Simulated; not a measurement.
C3H7B (charge −1): single-point calculation

System: C3H7B, charge −1, multiplicity 2.
Method: HF/def2-SVP, UHF.

The geometry was optimised with B3LYP/def2-SVP.

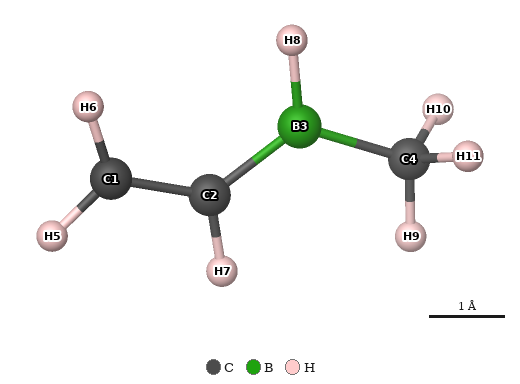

Figure 1. The structure as given in the input (ball-and-stick view, seen at a tilt; atoms are numbered from 1 in the order of the input). Bond lengths as drawn: B–C 1.51 to 1.62 Å, B–H 1.24 Å, C–C 1.40 Å and C–H 1.10 to 1.11 Å.

### Input file
```yaml
basis:
  gaussian:
    orbitals: def2-SVP
crystal:
  periodic: [false, false, false]
  atoms:
    - {symbol: C, position_ang: [-1.925554, 0.463790, 0.989318]}
    - {symbol: C, position_ang: [-0.920521, 0.046862, 0.109664]}
    - {symbol: B, position_ang: [0.580899, 0.114560, 0.240756]}
    - {symbol: C, position_ang: [1.597194, -0.431820, -0.893037]}
    - {symbol: H, position_ang: [-2.996345, 0.353401, 0.765806]}
    - {symbol: H, position_ang: [-1.681385, 0.926239, 1.955685]}
    - {symbol: H, position_ang: [-1.313847, -0.402321, -0.825975]}
    - {symbol: H, position_ang: [1.096589, 0.602316, 1.254030]}
    - {symbol: H, position_ang: [1.073188, -0.836577, -1.782599]}
    - {symbol: H, position_ang: [2.292989, 0.351231, -1.267614]}
    - {symbol: H, position_ang: [2.262191, -1.244782, -0.525634]}
total_charge: -1
magnetization:
  spin_polarized: true
  initial_magnetization: 1
hamiltonian:
  xc: hf
```

Run on 1 thread of Arm Neoverse V1, 24 GiB of memory available, shared host.

Launch command:
```bash
dft run in.yaml --threads 1 --pin off --max-ram 3480MiB --events-out events.jsonl --progress --plain --runs-dir runs
```

### Output
```
Functional definition: HF
  name "HF"
  exchange = exact_x
  correlation = 0
948 factors; integrals over basis functions are off by at most 1.2e-3 eV
mean field evaluation 1: about -3867.2025 eV, gradient 1.6e1 eV
mean field evaluation 2: about -3867.2786 eV, gradient 1.6e1 eV
mean field evaluation 4: about -3869.4221 eV, gradient 2.2e0 eV
mean field evaluation 8: about -3869.5460 eV, gradient 3.8e-1 eV
mean field -3869.55345235 eV, -142.2034664963 hartree, gradient 1.6e-5 eV, S^2 0.861520; 0 other end points of the search recorded, 0 dependent functions left out
reference -3869.55345235 eV, -142.2034664963 hartree; 16, 15 occupied and 75, 76 virtual orbitals, 948 factors
Total energy: -3869.55345235 eV, -142.2034664963 hartree
```

### Key numbers

| quantity | value |
| --- | --- |
| outcome | converged |
| total energy | −142.203466 hartree |
| basis functions | 91 |
| ⟨S²⟩ | 0.862 |
| SCF solution under orbital rotations | stable |
| wall time | 1.4 s |
| peak memory | 0.16 GiB |

### Notes

⟨S²⟩ is 0.86 against 0.75 for a pure state: the solution is spin-contaminated.
